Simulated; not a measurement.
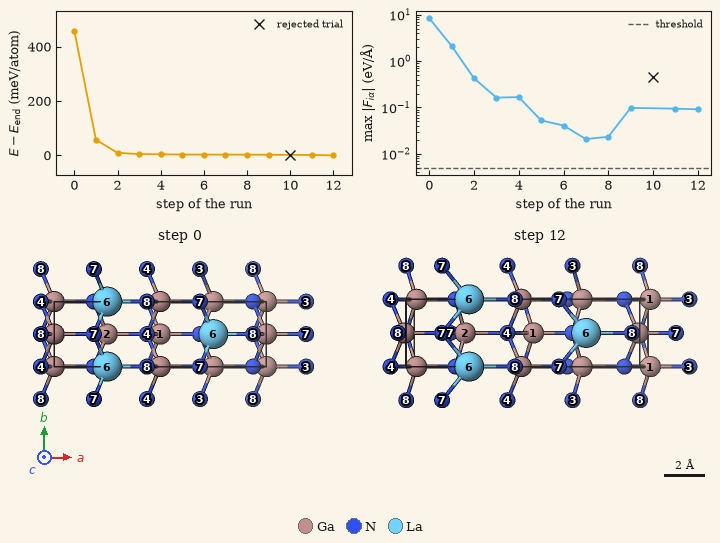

First and last geometry of a relaxation of solid LaGa3N4 (a generated structure, set up in Cm), with the history of the run. The picture is a ball-and-stick view of the conventional cell (2 times the calculation's cell), seen along the c axis. Lengths and directions refer to the drawn axes.

All numbers below come from DFT, PBE, plane waves, PAW. Settings: plane-wave cutoff 420 eV; k-point mesh 8 × 8 × 6; occupations fermi dirac; smearing width 0.02 eV; no spin polarisation; cell and atoms relaxed; force threshold 0.005 eV/Å.

Q: Did the run converge, and what did it change?

A: The run was cut off at its time limit before the relaxation converged, so the last structure is only a point on the way. After 11 accepted moves (12 points after the start) the energy has fallen by 459 meV per atom. The largest force component goes from 8.4 to 0.091 eV/Å. Pressure: 29.69 GPa at the start and −0.11 GPa at the end. The line search rejected the trial step at point 10 of the run. The La atom moves most relative to the cell: 0.46 Å in a general direction near [1 0 3]. By element the largest moves are La 0.46 Å, N 0.40 Å, Ga 0.30 Å. The drawn cell changes as follows: a 12.169 → 13.494 Å (+10.9 %), b 3.292 → 3.407 Å (+3.5 %), c 5.702 → 5.697 Å (−0.1 %), β 117.9° → 122.8°; the volume changes by +9.1 %. Some distances before and after: La–N 2.016 → 2.411 Å, Ga–N 2.016 → 2.308 Å, La–N 2.016 → 2.291 Å, Ga–La 3.292 → 3.092 Å. Bond angles that change, for instance: Ga–N–Ga 109.5° → 136.1°, N–La–N 109.5° → 131.0°, N–La–N 109.5° → 90.9°. The space group stays Cm (No. 8). Cost: 5.7 min on 4 threads of Arm Neoverse N1, with other jobs on the host, peak memory 0.71 GiB.
